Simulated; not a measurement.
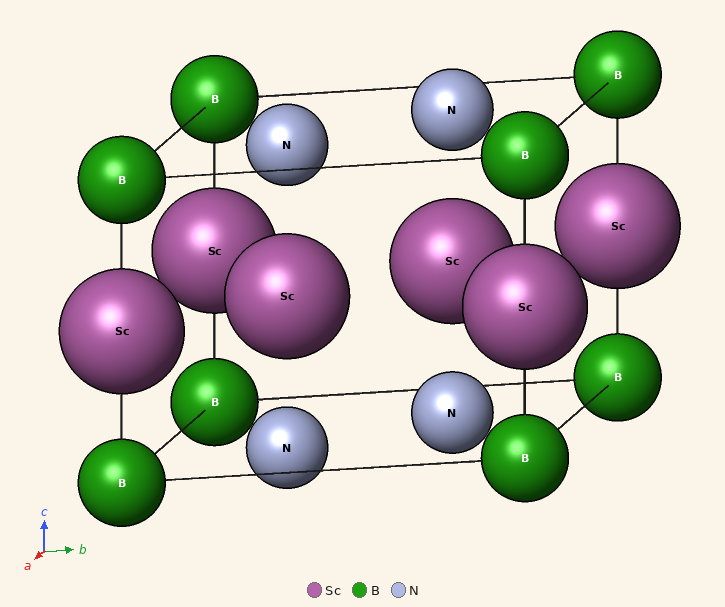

View slightly off an axis, drawn as a spheres-only model. Thin lines show the conventional unit cell, with boundary atoms drawn in all their periodic places. Cell: a = 5.75 Å, b = 5.75 Å, c = 4.20 Å, α = 90.00°, β = 90.00°, γ = 120.00°.

The starting point was a random cell made by a generator, so it need not be a real form of the compound. Earlier steps of the study, as a rule a relaxation of our own, may have changed the cell and positions, so they can lie some per cent off the listed ones. It went into a calculation with the program.

Question: What structure is drawn here?

Answer: The solid is Sc₃BN₂. The lattice is primitive hexagonal and the space group P6/mmm (No. 191). The cell has 6 atoms, namely 3 Sc, 1 B, 2 N. Each B has two Sc in a linear arrangement at about 2.1 Å. The N atoms are each bonded to two Sc in a linear arrangement at about 2.1 Å. Sc takes two kinds of site: 2d with two N in a linear arrangement at about 2.1 Å; 1b with two B in a linear arrangement at about 2.1 Å.

The calculation used DFT PBE, scalar-relativistic, plane waves, PAW, with wavefunction cutoff 420 eV, a 12×12×10 mesh of k-points, Gaussian smearing of 0.1 eV, no spin polarisation.

Question: Is it conducting or gapped at this level?

Answer: A metal: bands cross the Fermi level.

Question: What are the atomic charges by Bader's partition?

Answer: Sc +0.66 to +1.16 e; B -0.56 e; N -1.21 e.

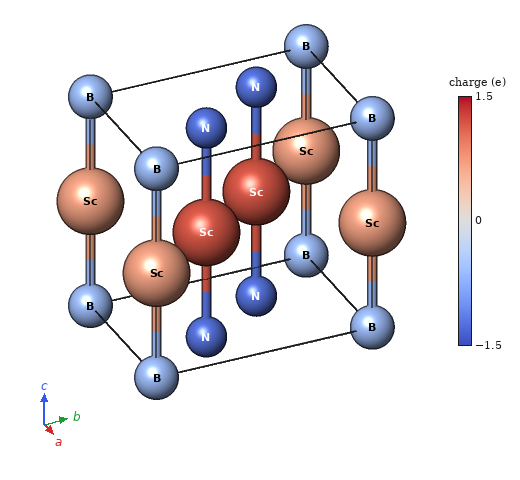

The atoms coloured by those charges. The run's cell of 6 atoms is drawn.

Question: Does this geometry sit at a stationary point of the energy?

Answer: Yes. All forces vanish to within 0.01 eV/Å. The pressure is 0.0 GPa, close to zero.

Cost: the PBE single point behind this (6 atoms in its input) took 4.8 min on one thread of AMD EPYC (Zen 3), with a peak memory of 0.82 GiB. Command: `dft run input.yaml --threads 1 --pin off --max-ram 2560MiB --backend cpu --events-out ev --progress --plain --runs-dir out`. The host was shared with other jobs. The program was a development build.
